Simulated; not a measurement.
CH8BNO: several calculations on one system

**1. Relaxation**

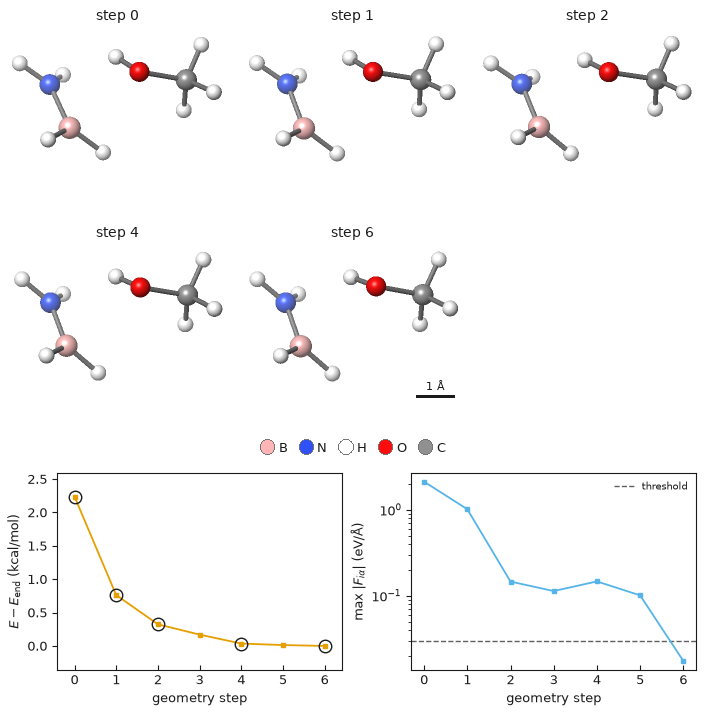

Frames of a relaxation of CH$_{8}$BNO, marked on the history of the run. The picture is a ball-and-stick view, seen at a tilt.

The run was meant to prepare an end point of a later path (reaction) calculation, from a guessed geometry; whether the relaxed structure still is that end point isn't judged here.

All numbers below come from RKS PBE-D4/cc-pVDZ. Set-up: no spin polarisation; force threshold 0.03 eV/Å; at most 50 steps.

What happens along the run?

After 6 geometry steps the energy has fallen by 2.24 kcal/mol. The largest force component goes from 2.1 to 0.017 eV/Å. The largest move after the best rigid fit is that of an H atom, 0.19 Å. Largest moves by element: H 0.19 Å, B 0.12 Å, O 0.08 Å, C 0.07 Å, N 0.04 Å. Some distances before and after: B–N 1.478 → 1.407 Å, H–O 0.991 → 0.981 Å. The run took 14 s on 2 threads of Arm Neoverse V1 (shared host), peak memory 0.15 GiB. From step 0 to 1: the N atom moves most (0.08 Å), energy −1.48 kcal/mol. From step 1 to 2: an H atom moves most (0.06 Å), energy −0.44 kcal/mol. From step 2 to 4: an H atom moves most (0.10 Å), energy −0.29 kcal/mol. From step 4 to 6: the O atom moves most (0.04 Å), energy −0.04 kcal/mol.

Limits of the set-up: the start holds two separate molecules, 2.3 Å apart at their closest, whose relative position is a soft coordinate.

**2. Relaxation**

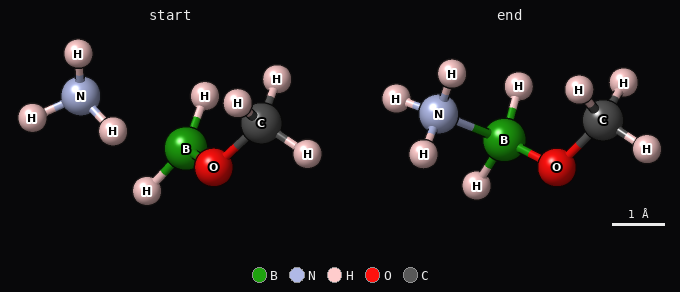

The structure of CH8BNO before (left) and after (right) a relaxation, at one scale.

A ball-and-stick model, seen from a free direction.

The run was meant to prepare an end point of a later path (reaction) calculation, from a guessed geometry; whether the relaxed structure still is that end point isn't judged here.

All numbers below come from RKS PBE-D4/cc-pVDZ.

Input
```yaml
crystal:
  periodic: [false, false, false]
  atoms:
    - { symbol: B, position_ang: [-0.076802, 0.497435, -0.420852] }
    - { symbol: "N", position_ang: [-0.019452, -0.106247, 2.253703] }
    - { symbol: H, position_ang: [-0.7539, -0.084842, 2.977383] }
    - { symbol: H, position_ang: [0.833596, -0.435405, 2.732284] }
    - { symbol: H, position_ang: [1.069912, 0.113602, -0.538771] }
    - { symbol: H, position_ang: [-1.064974, -0.134005, -0.753605] }
    - { symbol: O, position_ang: [-0.191888, 1.807661, 0.022635] }
    - { symbol: C, position_ang: [-1.475989, 2.411425, 0.191507] }
    - { symbol: H, position_ang: [-2.285898, 1.765208, -0.207278] }
    - { symbol: H, position_ang: [-1.66342, 2.603141, 1.270221] }
    - { symbol: H, position_ang: [-1.482358, 3.386097, -0.338532] }
    - { symbol: H, position_ang: [0.172674, 0.89153, 2.007504] }
basis:
  gaussian: { orbitals: cc-pVDZ }
hamiltonian:
  xc: pbe
  dispersion: d4
relax:
  f_tol: 0.03
  max_steps: 50
```

Command:
```bash
dft run input.yaml --threads 2 --pin off --max-ram 3072MiB --backend cpu --events-out ev --progress --plain --runs-dir out
```

> Summarise the run.

H4 moves most after the best rigid fit: 0.90 Å. By element the largest moves are H 0.90 Å, B 0.61 Å, N 0.50 Å, O 0.08 Å, C 0.08 Å. Near-neighbour distances that change, for instance: B1–N2 2.742 → 1.706 Å, B1–O7 1.388 → 1.438 Å, B1–H6 1.219 → 1.239 Å, O7–C8 1.429 → 1.410 Å. New bonds form, among them: B1–N2 (2.74 → 1.71 Å). Among the angles between lasting bonds that change: H5–B1–H6 125.1° → 115.6°, H6–B1–O7 120.6° → 116.7°, O7–C8–H10 109.8° → 113.3°. Among other motions, groups turn about O7–C8 by about 40°. Over 12 geometry steps the energy falls by 12.5 kcal/mol. The largest force component goes from 0.57 to 0.022 eV/Å.

Limits of the set-up: the start holds two separate molecules, 2.2 Å apart at their closest, whose relative position is a soft coordinate.

**3. Path**

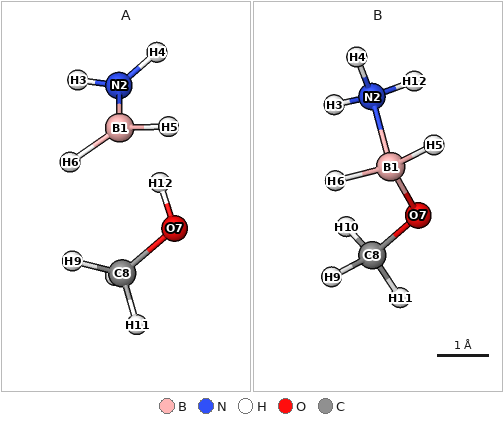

The two relaxed end points of a path for CH8BNO, made up at the start of BNH$_{4}$ and CH₄O. The picture is a ball-and-stick view, seen from a free direction.

Theory: RKS PBE-D4/cc-pVDZ.

Set-up: 7 movable images; climbing image; force threshold 0.05 eV/Å; iteration limit 60.

Start:
```xyz
12

B     0.1458   -0.3624    0.2867
N     0.1077   -0.4668    1.6891
H    -0.7445   -0.6673    2.2146
H     0.9463   -0.4802    2.2726
H     1.2196   -0.2395   -0.2617
H    -0.9011   -0.4467   -0.3242
O    -0.1899    2.4066    0.6191
C    -1.5576    2.7358    0.4102
H    -2.1772    1.8569    0.1118
H    -2.0328    3.2121    1.3016
H    -1.5935    3.4696   -0.4196
H    -0.1612    1.6975    1.2961
```

End:
```xyz
12

B    -0.0371    0.4890    0.1581
N     0.1274    0.1559    1.8231
H    -0.7346    0.3396    2.3584
H     0.3874   -0.8281    1.9866
H     1.0663    0.1552   -0.2769
H    -0.9838   -0.2422   -0.1659
O    -0.2481    1.9074    0.0458
C    -1.5625    2.3849    0.2223
H    -2.3088    1.7895   -0.3585
H    -1.8993    2.3734    1.2947
H    -1.6147    3.4420   -0.1177
H     0.8691    0.7491    2.2262
```

Predict the minimum-energy path and its barrier.

The highest point, image 3, lies 18.3 kJ/mol above the start and 71.3 kJ/mol above the end; the end is at −53.1 kJ/mol relative to the start. Breaking: O7–H12 (0.98 → 1.18 at the top → 2.71 Å). Forming: B1–O7 (2.81 → 1.64 at the top → 1.44 Å), N2–H12 (2.22 → 1.39 at the top → 1.03 Å). The band is converged.

Energies of the converged images:

| image | path (Å) | E (kJ/mol) |
| --- | --- | --- |
| 0 | 0.00 | 0.0 |
| 1 | 1.27 | 2.1 |
| 2 | 2.54 | 3.0 |
| 3 | 3.81 | 18.3 |
| 4 | 4.44 | -35.4 |
| 5 | 5.07 | -47.2 |
| 6 | 5.69 | -50.3 |
| 7 | 6.32 | -52.5 |
| 8 | 6.95 | -53.1 |

The geometry at the top of the path:

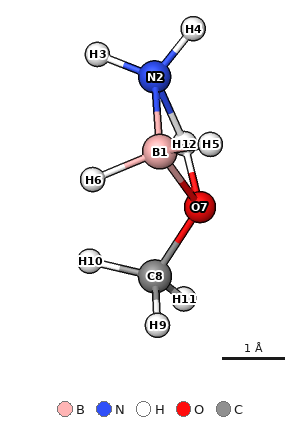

Limits of the set-up: the start holds two separate molecules, 2.2 Å apart at their closest, whose relative position is a soft coordinate.

The run took 4.7 min on 2 threads of Arm Neoverse V1 (shared host), peak memory 0.13 GiB.
